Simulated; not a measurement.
# CH7ClSi: the cost of one run

Method: PBE0-D4 structure, single points in def2-TZVPPD; program: unnamed code, Gaussian basis.

Levels: PBE-D4, revPBE-D4, BLYP-D4, r2SCAN-D4, B97M-V, PBE0-D4, B3LYP-D4, HSE06-D4, wB97X-V, wB97M-V, B2PLYP, Hartree-Fock, MP2, CCSD, CCSD(T). The reference is CCSD(T) extrapolated to the basis limit.

Cores are frozen in the correlated methods. B3LYP uses VWN-RPA correlation. B2PLYP carries no dispersion term here.

176 further runs of the same task are left out: 176 set aside as unsound or not needed. Runs told in other sessions of the task aren't counted.

## (1) Where the work starts

The pair, from a GFN2-xTB docking trial: 10 atoms, charge 0, spin multiplicity 1.

Atoms are counted from 1 here; the program's logs count them from 0.

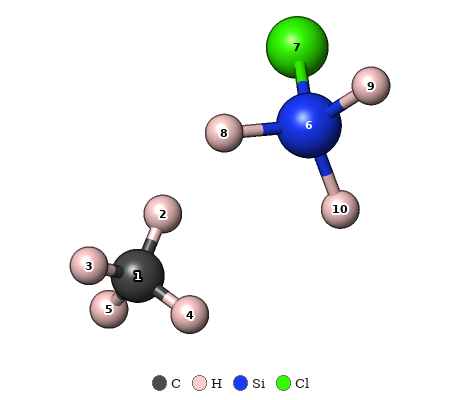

The starting geometry (carbon dark grey, hydrogen pink, silicon blue, chlorine green); atoms are numbered from 1 in the order of the file.

As a file:

| atom | x (Å) | y (Å) | z (Å) |
| --- | --- | --- | --- |
| C1 | 0.07160 | -0.00610 | -1.96120 |
| H2 | 0.73350 | -0.44230 | -1.22430 |
| H3 | 0.27640 | 1.05300 | -2.04870 |
| H4 | -0.95610 | -0.14990 | -1.65400 |
| H5 | 0.23200 | -0.48430 | -2.91900 |
| Si6 | -0.17810 | 0.08310 | 1.95700 |
| Cl7 | 1.46450 | -1.07890 | 1.97330 |
| H8 | 0.15130 | 1.32710 | 1.27540 |
| H9 | -0.55750 | 0.33900 | 3.34280 |
| H10 | -1.23760 | -0.64070 | 1.25880 |

Atoms 1 to 5 are fragment A (CH4), the rest fragment B (SiH3Cl).

## (2) A first relaxation in a small basis

pre/in.yaml

```yaml
crystal:
  periodic: [false, false, false]
  atoms:
    - {symbol: C, position_ang: [0.071600, -0.006100, -1.961200]}
    - {symbol: H, position_ang: [0.733500, -0.442300, -1.224300]}
    - {symbol: H, position_ang: [0.276400, 1.053000, -2.048700]}
    - {symbol: H, position_ang: [-0.956100, -0.149900, -1.654000]}
    - {symbol: H, position_ang: [0.232000, -0.484300, -2.919000]}
    - {symbol: Si, position_ang: [-0.178100, 0.083100, 1.957000]}
    - {symbol: Cl, position_ang: [1.464500, -1.078900, 1.973300]}
    - {symbol: H, position_ang: [0.151300, 1.327100, 1.275400]}
    - {symbol: H, position_ang: [-0.557500, 0.339000, 3.342800]}
    - {symbol: H, position_ang: [-1.237600, -0.640700, 1.258800]}
basis:
  gaussian: {orbitals: def2-SVP}
hamiltonian: {xc: pbe, dispersion: d4}
relax: {f_tol: 0.03, max_steps: 250}
```

Command:

```console
> dft run in.yaml --threads 4 --pin off --events-out ev --progress --plain --max-ram 9574MiB
```

**Question.** How long does this run take on 4 threads of Intel Xeon Platinum 8488C, shared host?

About 4.3 s.
